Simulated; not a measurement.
# C4H14FN3Si: molecular dynamics, part 2 of 2

Aim: follow the molecule's vibrations and see whether its bonds hold. The start is relaxed first. Runs: 150 steps of 0.25 fs at constant energy, with velocities drawn for 300 K; 150 steps of 0.5 fs at constant energy, with velocities drawn for 3000 K. SMILES of the start: CN(C)[Si](N)(F)N(C)C.

RHF/6-31G. Earlier steps stand in the parts before.

### Step 7. Positions and forces

Positions (Å) and forces (eV/Å):

```xyz
23
time_fs=9.5 T=222 dE=0.2107
Si   -0.113   -0.024    0.060   -0.988   -0.079    0.031
N     0.048    0.051    1.820    0.944   -0.899   -0.791
H    -0.381    0.720    2.409   -0.176    0.202   -0.036
H     0.759   -0.505    2.279   -0.668    0.460   -0.248
F     1.452   -0.074   -0.569   -0.143   -0.025    0.192
N    -0.846    1.433   -0.617    0.874   -0.446    0.664
C    -2.181    1.510   -1.146   -0.295   -0.716    0.443
H    -2.704    0.620   -0.848   -0.443   -0.096   -0.057
H    -2.702    2.369   -0.750   -0.153    0.161    0.092
H    -2.206    1.558   -2.218    0.106    0.167   -0.520
C    -0.144    2.704   -0.661   -0.089    0.293   -0.411
H    -0.276    3.112   -1.660    0.194    0.192    0.017
H    -0.573    3.432    0.038    0.281   -0.282   -0.054
H     0.920    2.594   -0.499   -0.106    0.002    0.197
N    -0.975   -1.475   -0.510    0.673    0.808   -0.057
C    -1.618   -2.441    0.375    0.052    0.434    0.361
H    -1.814   -1.993    1.355    0.108   -0.158   -0.484
H    -2.564   -2.744   -0.050   -0.169   -0.088   -0.031
H    -1.018   -3.329    0.542    0.099   -0.091   -0.131
C    -0.985   -1.783   -1.960    0.013   -0.245    0.880
H    -2.003   -1.925   -2.294   -0.159   -0.004   -0.085
H    -0.559   -0.959   -2.499    0.109    0.184   -0.237
H    -0.419   -2.684   -2.212   -0.066    0.225    0.267
23
time_fs=18.8 T=161 dE=0.3786
Si   -0.107   -0.033    0.074    0.246   -0.267   -0.427
N     0.102    0.039    1.816    0.742   -0.712   -0.152
H    -0.404    0.682    2.373   -0.118    0.176    0.131
H     0.829   -0.460    2.327   -0.873    0.503   -0.710
F     1.466   -0.070   -0.571   -0.411   -0.082    0.301
N    -0.818    1.412   -0.606   -1.372    0.270   -0.410
C    -2.201    1.466   -1.151    0.880    0.592    0.401
H    -2.869    0.739   -0.756   -0.060   -0.794    0.261
H    -2.633    2.424   -0.907   -0.037    0.218    0.142
H    -2.179    1.403   -2.218   -0.066   -0.221   -0.607
C    -0.194    2.735   -0.676    1.258   -0.397    1.073
H    -0.421    3.283   -1.589   -0.116   -0.349    0.104
H    -0.480    3.329    0.194   -0.217    0.172   -0.333
H     0.892    2.633   -0.602   -0.318    0.029   -0.267
N    -0.948   -1.470   -0.516   -0.572    0.220    0.526
C    -1.701   -2.416    0.367    0.905    1.200    0.076
H    -2.077   -1.868    1.248    0.325   -0.579   -0.545
H    -2.536   -2.824   -0.167   -0.360   -0.033   -0.241
H    -1.070   -3.244    0.684   -0.083    0.130    0.086
C    -0.973   -1.772   -1.957    0.705   -0.646    0.684
H    -1.974   -1.866   -2.341   -0.401   -0.225    0.105
H    -0.513   -0.988   -2.514    0.370    0.493   -0.203
H    -0.401   -2.688   -2.164   -0.426    0.303    0.005
23
time_fs=28.0 T=151 dE=0.4053
Si   -0.097   -0.047    0.075    0.118    0.646   -0.893
N     0.144    0.029    1.778    0.549   -0.549    0.816
H    -0.413    0.647    2.317    0.061    0.070    0.314
H     0.866   -0.467    2.303   -0.951    0.629   -0.773
F     1.465   -0.068   -0.563   -0.125   -0.137   -0.013
N    -0.845    1.402   -0.606    0.552    0.223    0.590
C    -2.199    1.427   -1.150    0.588   -0.092   -0.120
H    -2.833    0.718   -0.669   -0.453   -0.248    0.444
H    -2.583    2.426   -1.026   -0.450   -0.011    0.048
H    -2.207    1.178   -2.198   -0.003    0.126   -0.412
C    -0.198    2.739   -0.645   -0.306   -0.589   -0.516
H    -0.610    3.261   -1.508    0.323   -0.015    0.011
H    -0.473    3.342    0.221    0.437   -0.197    0.049
H     0.883    2.666   -0.796   -0.474    0.027    0.433
N    -0.945   -1.450   -0.498   -0.119    0.178   -0.064
C    -1.741   -2.352    0.323   -0.043    0.516    1.407
H    -2.287   -1.832    1.144    0.537   -0.209   -0.838
H    -2.482   -2.831   -0.285   -0.277   -0.236   -0.259
H    -1.148   -3.117    0.821    0.063   -0.051   -0.260
C    -0.944   -1.758   -1.929    0.053   -1.388    0.638
H    -1.960   -1.863   -2.267   -0.310    0.275   -0.338
H    -0.435   -1.006   -2.479    0.235    0.487   -0.436
H    -0.463   -2.729   -2.135   -0.007    0.542    0.172
23
time_fs=37.5 T=132 dE=0.4560
Si   -0.086   -0.042    0.053   -0.534    1.162    0.136
N     0.162    0.026    1.752    0.666   -0.533    1.198
H    -0.343    0.611    2.383    0.108   -0.098   -0.235
H     0.907   -0.504    2.200   -0.831    0.593   -0.457
F     1.461   -0.073   -0.555    0.517   -0.151   -0.408
N    -0.856    1.405   -0.580   -0.115   -0.117   -0.109
C    -2.196    1.366   -1.151   -0.441   -0.114    0.201
H    -2.814    0.737   -0.547   -0.377   -0.614   -0.043
H    -2.702    2.323   -1.116    0.441    0.288    0.059
H    -2.237    1.032   -2.186    0.187   -0.071    0.103
C    -0.223    2.706   -0.628    1.313    0.333   -0.128
H    -0.638    3.275   -1.455    0.105    0.086    0.232
H    -0.305    3.274    0.295   -0.463    0.015   -0.022
H     0.860    2.638   -0.800   -0.474   -0.219   -0.103
N    -0.948   -1.419   -0.485    0.194   -0.053   -0.741
C    -1.777   -2.291    0.298   -0.394    0.251    1.026
H    -2.430   -1.700    0.968    0.537   -0.747   -0.182
H    -2.406   -2.837   -0.376   -0.444   -0.206   -0.114
H    -1.197   -3.029    0.847   -0.170    0.211    0.258
C    -0.920   -1.761   -1.890    0.350   -0.266   -0.450
H    -1.917   -1.736   -2.304   -0.286   -0.447   -0.060
H    -0.384   -1.032   -2.456    0.543    0.353   -0.204
H    -0.434   -2.731   -2.067   -0.431    0.344    0.043
```

Reading of run 1. The temperature starts at 300 K and averages 147 K in the second half, where it ranges from 116 to 177 K. About half is expected from a start at a minimum: kinetic energy passes into potential energy until both shares match. The total energy strays from its start by at most 0.03 meV/atom, 0.1 % of the mean kinetic energy, so a step of 0.25 fs is short enough over this time. No bond forms or breaks.

### Step 8. Run 2

150 steps of 0.5 fs at constant energy, with velocities drawn for 3000 K, from the relaxed start. H is given a mass of 10 u.

Contents of input.yaml:

```yaml
crystal:
  periodic: [false, false, false]
  atoms:
    - { symbol: Si, position_ang: [-0.143576, -0.018205, 0.045916] }
    - { symbol: "N", position_ang: [0.005445, 0.048062, 1.771333] }
    - { symbol: H, position_ang: [-0.409186, 0.777423, 2.303647] }
    - { symbol: H, position_ang: [0.610339, -0.541144, 2.295763] }
    - { symbol: F, position_ang: [1.429589, -0.080281, -0.557055] }
    - { symbol: "N", position_ang: [-0.842018, 1.434895, -0.598423] }
    - { symbol: C, position_ang: [-2.190538, 1.518489, -1.134717] }
    - { symbol: H, position_ang: [-2.695556, 0.568173, -1.042675] }
    - { symbol: H, position_ang: [-2.773884, 2.265369, -0.601784] }
    - { symbol: H, position_ang: [-2.175546, 1.795749, -2.18612] }
    - { symbol: C, position_ang: [-0.088516, 2.679869, -0.669903] }
    - { symbol: H, position_ang: [-0.010174, 3.024607, -1.697376] }
    - { symbol: H, position_ang: [-0.571284, 3.461125, -0.087926] }
    - { symbol: H, position_ang: [0.915113, 2.545829, -0.291492] }
    - { symbol: "N", position_ang: [-0.971743, -1.438155, -0.502567] }
    - { symbol: C, position_ang: [-1.527951, -2.457795, 0.372757] }
    - { symbol: H, position_ang: [-1.508546, -2.12578, 1.399666] }
    - { symbol: H, position_ang: [-2.55986, -2.667731, 0.103964] }
    - { symbol: H, position_ang: [-0.968425, -3.388119, 0.301636] }
    - { symbol: C, position_ang: [-1.003188, -1.782664, -1.918735] }
    - { symbol: H, position_ang: [-2.021991, -1.981238, -2.239936] }
    - { symbol: H, position_ang: [-0.615339, -0.972312, -2.52212] }
    - { symbol: H, position_ang: [-0.404265, -2.666267, -2.122153] }
basis:
  gaussian: { orbitals: "6-31G" }
hamiltonian:
  xc: hf
md:
  timestep: 0.5
  n_steps: 150
  ensemble: nve
  temperature: 3000.0
  initial_velocities: maxwell_boltzmann
  seed: 581913
  masses: [{ species: H, mass: 10.0 }]
```

Run with:

```
dft run input.yaml --threads 2 --pin off --max-ram 3072MiB --backend cpu --events-out ev --progress --plain --runs-dir out
```

Log, shortened:

```text
Warning: RAYON_NUM_THREADS=2 ignored (pool sized by the plan → 2); use --threads N
[...]
Functional definition: HF
[...]
1703 factors; integrals over basis functions are off by at most 1.5e-4 eV
[...]
mean field -19353.99076814 eV, -711.2460421228 hartree, gradient 1.4e-5 eV, S^2 0.000000; 0 other end points of the search recorded, 0 dependent functions left out
[...]
reference -19353.99076814 eV, -711.2460421228 hartree; 41, 41 occupied and 72, 72 virtual orbitals, 1703 factors
md step     0: t =     0.00 fs  T =  3000.0 K  F+E_penalty+E_count = -19353.99076814 eV  E_kin = 8.143380 eV  conserved = -19345.84738820 eV  (25 SCF iters)
[...]
md step    18: t =     9.00 fs  T =  1774.8 K  F+E_penalty+E_count = -19350.65913581 eV  E_kin = 4.817745 eV  conserved = -19345.84139086 eV  (23 SCF iters)
[...]
md step    36: t =    18.00 fs  T =  1510.1 K  F+E_penalty+E_count = -19349.93834549 eV  E_kin = 4.099021 eV  conserved = -19345.83932413 eV  (24 SCF iters)
[...]
md step    54: t =    27.00 fs  T =  1772.9 K  F+E_penalty+E_count = -19350.65363659 eV  E_kin = 4.812392 eV  conserved = -19345.84124422 eV  (25 SCF iters)
[...]
md step    71: t =    35.50 fs  T =  1443.3 K  F+E_penalty+E_count = -19349.75909576 eV  E_kin = 3.917670 eV  conserved = -19345.84142580 eV  (24 SCF iters)
md step    72: t =    36.00 fs  T =  1420.7 K  F+E_penalty+E_count = -19349.69754788 eV  E_kin = 3.856430 eV  conserved = -19345.84111788 eV  (33 SCF iters)
```

### Step 9. More of the same log: dynamics from the start

Output, continued, shortened:

```text
md step    73: t =    36.50 fs  T =  1399.6 K  F+E_penalty+E_count = -19349.63999964 eV  E_kin = 3.799106 eV  conserved = -19345.84089400 eV  (24 SCF iters)
[...]
md step    92: t =    46.00 fs  T =  1214.2 K  F+E_penalty+E_count = -19349.13668753 eV  E_kin = 3.295882 eV  conserved = -19345.84080595 eV  (24 SCF iters)
[...]
md step   111: t =    55.50 fs  T =  1461.5 K  F+E_penalty+E_count = -19349.80937942 eV  E_kin = 3.967087 eV  conserved = -19345.84229230 eV  (25 SCF iters)
[...]
md step   130: t =    65.00 fs  T =  1176.5 K  F+E_penalty+E_count = -19349.03419354 eV  E_kin = 3.193654 eV  conserved = -19345.84053948 eV  (24 SCF iters)
[...]
md step   149: t =    74.50 fs  T =  1477.8 K  F+E_penalty+E_count = -19349.85183347 eV  E_kin = 4.011354 eV  conserved = -19345.84047985 eV  (24 SCF iters)
[...]
Atom 13 at     0.583272     2.839255     0.062426 Å, force    -0.741229    -1.118228    -0.485301 eV/Å
Atom 14 at    -0.877850    -1.436580    -0.386401 Å, force    -0.507276    -1.368491     1.115085 eV/Å
Atom 15 at    -1.292519    -2.507013     0.679059 Å, force    -1.919156     0.596961    -3.511690 eV/Å
Atom 16 at    -2.000263    -1.976570     1.312716 Å, force     0.194857    -0.724743     0.314893 eV/Å
Atom 17 at    -1.918273    -3.318994     0.066682 Å, force     2.012596     1.606824     1.876678 eV/Å
Atom 18 at    -0.441516    -2.863160     1.258096 Å, force    -0.648206    -0.464942    -0.720084 eV/Å
Atom 19 at    -1.369475    -1.577929    -1.767228 Å, force     0.054733     4.920352     1.094692 eV/Å
Atom 20 at    -2.357539    -1.020413    -1.756357 Å, force     1.224780    -1.543630    -0.966529 eV/Å
Atom 21 at    -0.646413    -1.048289    -2.475544 Å, force    -1.265300    -0.928283     1.024462 eV/Å
Atom 22 at    -1.501151    -2.534263    -2.061550 Å, force    -0.245847    -3.086883    -0.767642 eV/Å
Dipole moment:    -0.814876    -0.111743     0.262624 e Å
```

Wall time 8 min (2 threads of Arm Neoverse V2, shared host); peak memory 0.36 GiB.

### Step 10. Frames and traces

One step in 11; energies are changes from step 0:

```
time (fs)  T (K)  potential energy change (meV/atom)  total energy change (meV/atom)
      0.0   3000                                 0.0                            0.00
      5.5   1919                               128.0                            0.41
     11.0   1802                               141.6                            0.21
     16.5   1529                               173.9                            0.31
     22.0   1892                               131.0                            0.20
     27.5   1712                               152.3                            0.30
     33.0   1519                               175.0                            0.22
     38.5   1345                               195.6                            0.27
     44.0   1170                               216.3                            0.31
     49.5   1355                               194.3                            0.20
     55.0   1441                               184.2                            0.24
     60.5   1358                               194.0                            0.26
     66.0   1178                               215.3                            0.31
     71.5   1456                               182.4                            0.21
     75.0   1491                               178.4                            0.31
```

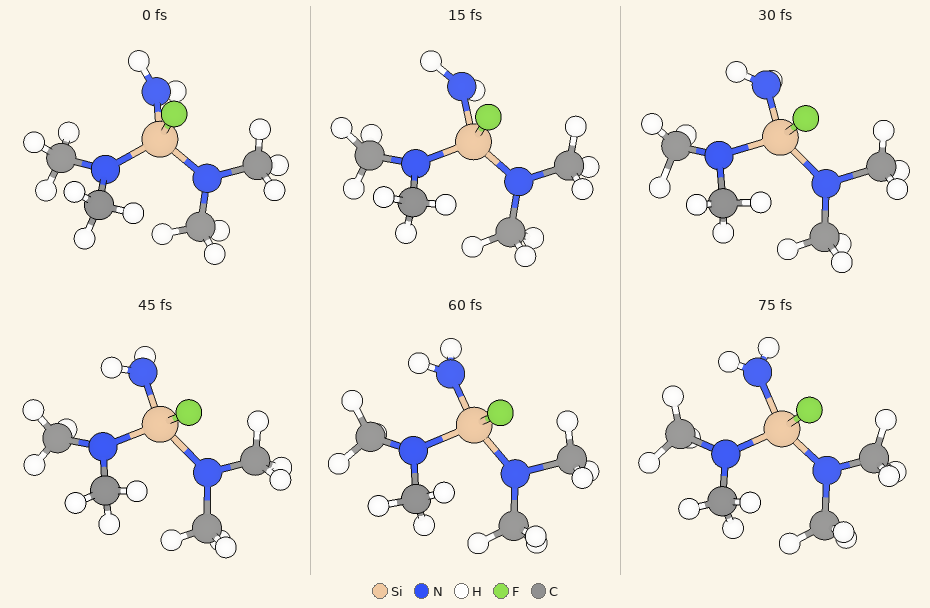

The system at six times, viewed from a chosen angle. Sticks join atoms within a bonding distance in each frame.

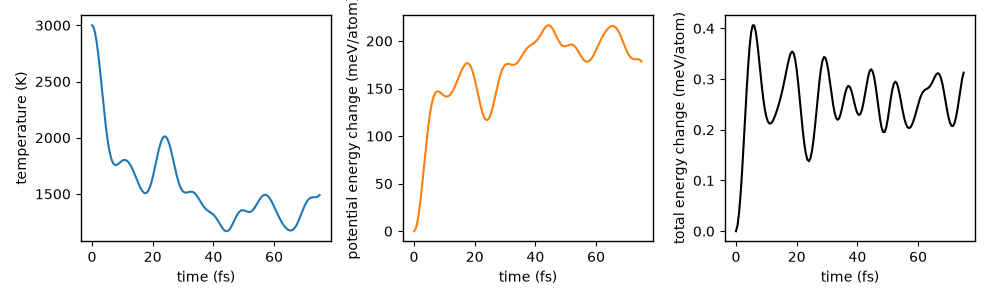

Time series of the run, each on its own scale.

### Step 11. Frames from the trajectory

Extended XYZ, with forces in eV/Å:

```xyz
23
time_fs=19.0 T=1555 dE=3.9298
Si   -0.192    0.082    0.031    3.114   -2.823    0.090
N     0.272   -0.196    1.677   -2.131   -0.351    4.298
H    -0.361    0.341    2.300    1.482   -0.757   -0.048
H     0.563   -1.121    2.182   -0.655    3.135   -2.420
F     1.386    0.105   -0.612   -0.410    0.218   -0.536
N    -0.867    1.492   -0.713   -2.708   -2.859    1.112
C    -2.252    1.528   -1.371    1.242   -0.057    1.500
H    -2.790    0.564   -1.509    0.656    0.862    1.442
H    -2.796    2.347   -0.917   -0.605   -0.681    0.469
H    -2.152    1.824   -2.351    0.875    0.862   -2.380
C    -0.159    2.704   -0.646    3.754    3.519   -1.362
H     0.065    2.977   -1.751   -0.644    0.504    2.094
H    -0.681    3.529   -0.066    0.482   -1.080   -1.163
H     0.984    2.719   -0.204   -3.425   -0.953   -0.865
N    -0.802   -1.505   -0.382   -1.076   -0.606    3.674
C    -1.527   -2.561    0.483    6.768    1.404    2.166
H    -1.690   -2.260    1.486   -0.744    1.649    0.575
H    -2.387   -2.778    0.048   -3.620   -1.620   -2.016
H    -0.851   -3.427    0.830   -0.985    0.767   -2.239
C    -1.043   -1.626   -1.735   -0.362   -3.185   -3.104
H    -2.152   -1.507   -1.819    1.012   -0.700   -1.574
H    -0.510   -0.844   -2.235   -0.214    0.207   -0.847
H    -0.580   -2.651   -2.209   -1.805    2.545    1.134
23
time_fs=37.5 T=1366 dE=4.4417
Si   -0.063   -0.057    0.112    0.118    3.860   -1.826
N     0.227   -0.299    1.782   -0.015   -2.520    2.782
H    -0.205   -0.022    2.705    1.428   -0.263   -2.635
H     0.500   -1.351    1.731   -0.410    3.126    1.414
F     1.435    0.291   -0.768   -1.643   -1.021    1.374
N    -1.000    1.425   -0.615    1.212    2.288   -1.756
C    -2.150    1.639   -1.621   -0.868   -1.532    1.949
H    -2.722    0.732   -1.594    0.114   -0.719   -0.903
H    -2.926    2.250   -1.114    1.178    0.772   -0.765
H    -1.938    1.953   -2.700    0.247   -0.418    2.162
C    -0.198    2.792   -0.712    2.136   -5.360   -1.121
H     0.057    3.159   -1.714   -0.210   -1.024    0.146
H    -0.713    3.496   -0.272   -3.102    3.578    2.435
H     0.696    2.631   -0.152    0.685    0.265    0.015
N    -0.735   -1.609   -0.184   -0.953    1.397   -2.258
C    -1.447   -2.541    0.731    0.586   -2.108   -2.605
H    -1.914   -2.044    1.649    0.993   -1.272   -1.683
H    -2.180   -3.039    0.008    0.185    0.998    1.875
H    -0.725   -3.460    0.860   -1.470    2.188    1.039
C    -1.114   -1.502   -1.623   -0.133   -4.720   -0.833
H    -2.124   -1.289   -1.826   -1.327    0.697    0.478
H    -0.523   -0.809   -2.152    0.788    0.682   -0.316
H    -1.011   -2.485   -2.189    0.463    1.107    1.032
23
time_fs=56.0 T=1478 dE=4.1367
Si   -0.010    0.063    0.112   -4.487   -1.480    1.242
N     0.190   -0.473    1.896   -0.045    3.132   -2.873
H     0.100   -0.269    2.856   -0.041    1.114   -0.017
H     0.496   -1.359    1.730    0.930   -2.735    0.375
F     1.348    0.365   -0.783    1.236   -0.379    0.508
N    -0.967    1.416   -0.733    2.314    1.299    3.449
C    -2.082    1.558   -1.586   -1.691   -0.010   -2.127
H    -2.638    0.642   -1.826    0.465    0.831    0.396
H    -2.836    2.355   -1.406    0.506   -0.667    1.254
H    -1.652    1.952   -2.500   -0.214   -0.462   -0.851
C    -0.246    2.799   -0.662   -2.100   -2.854    0.596
H     0.011    3.028   -1.646    0.872    0.481   -1.470
H    -0.940    3.584   -0.325    0.703   -0.624    0.534
H     0.605    2.553   -0.077    0.680    1.363    0.527
N    -0.816   -1.531   -0.269    1.455    2.350   -2.779
C    -1.281   -2.489    0.623   -5.104   -3.110   -0.436
H    -1.896   -2.115    1.379   -0.729    1.366    1.396
H    -2.102   -3.265    0.202    2.037    1.964   -0.259
H    -0.708   -3.182    1.141    2.590   -0.790    0.319
C    -1.282   -1.533   -1.708    1.103   -0.277    2.422
H    -2.229   -1.048   -1.754   -0.582   -0.459   -0.413
H    -0.540   -0.898   -2.126    0.071    0.016   -1.608
H    -1.285   -2.523   -2.124    0.030   -0.071   -0.185
23
time_fs=75.0 T=1491 dE=4.1039
Si   -0.267    0.090    0.194    4.675   -2.719   -1.290
N     0.288   -0.558    1.782   -2.696    6.834   -1.860
H     0.437   -0.174    2.647    0.202    1.899    1.532
H     0.517   -1.429    1.842    1.664   -6.120   -0.531
F     1.368    0.360   -0.672   -2.454   -0.389    1.505
N    -1.002    1.481   -0.514   -1.904   -3.702   -0.363
C    -2.000    1.529   -1.659    0.874   -0.811    0.545
H    -2.510    0.613   -1.992    0.225    1.042    1.236
H    -2.643    2.336   -1.403   -0.914    0.221   -0.177
H    -1.397    1.817   -2.500   -0.078    0.213   -0.503
C    -0.280    2.634   -0.609    0.228    7.005    1.725
H     0.067    2.856   -1.631   -0.173   -0.013    0.653
H    -1.059    3.497   -0.242    2.192   -1.349   -1.447
H     0.583    2.839    0.062   -0.741   -1.118   -0.485
N    -0.878   -1.437   -0.386   -0.507   -1.369    1.115
C    -1.292   -2.507    0.679   -1.919    0.597   -3.512
H    -2.000   -1.977    1.313    0.195   -0.725    0.315
H    -1.918   -3.319    0.067    2.013    1.607    1.877
H    -0.442   -2.863    1.258   -0.648   -0.465   -0.720
C    -1.369   -1.578   -1.767    0.055    4.920    1.095
H    -2.357   -1.020   -1.756    1.225   -1.544   -0.967
H    -0.646   -1.048   -2.475   -1.265   -0.928    1.024
H    -1.501   -2.534   -2.062   -0.246   -3.087   -0.768
```

Reading of run 2. The temperature starts at 3000 K and averages 1332 K in the second half, where it ranges from 1169 to 1493 K; a mean near half the start is what vibrations about a minimum give, since they share energy equally between motion and strain. The total energy strays from its start by at most 0.41 meV/atom, 0.2 % of the mean kinetic energy, which is good for a step of 0.5 fs. The bonding pattern survives the run.

### Step 12. Outcome

The summary covers parts 1 to 2.

| quantity | value |
| --- | --- |
| relaxation of the start | 15 moves, 1.284 eV lower |
| run 1: length | 150 steps of 0.25 fs |
| run 1: temperature, first and last step | 300 and 132 K |
| run 1: temperature, second half | mean 147 K, from 116 to 177 K |
| run 1: potential energy, second half | +18 meV/atom from this run's first step |
| run 1: largest change of the total energy | 0.03 meV/atom |
| run 1: bonds formed or broken | 0 |
| run 2: length | 150 steps of 0.5 fs |
| run 2: temperature, first and last step | 3000 and 1491 K |
| run 2: temperature, second half | mean 1332 K, from 1169 to 1493 K |
| run 2: potential energy, second half | +197 meV/atom from this run's first step |
| run 2: largest change of the total energy | 0.41 meV/atom |
| run 2: bonds formed or broken | 0 |

Mean temperatures of the second halves: 147 K, 1332 K. No bond formed or broke in any run. 75 fs on 23 atoms is far too short and small for converged averages. The basis is very small, so the numbers are rough.
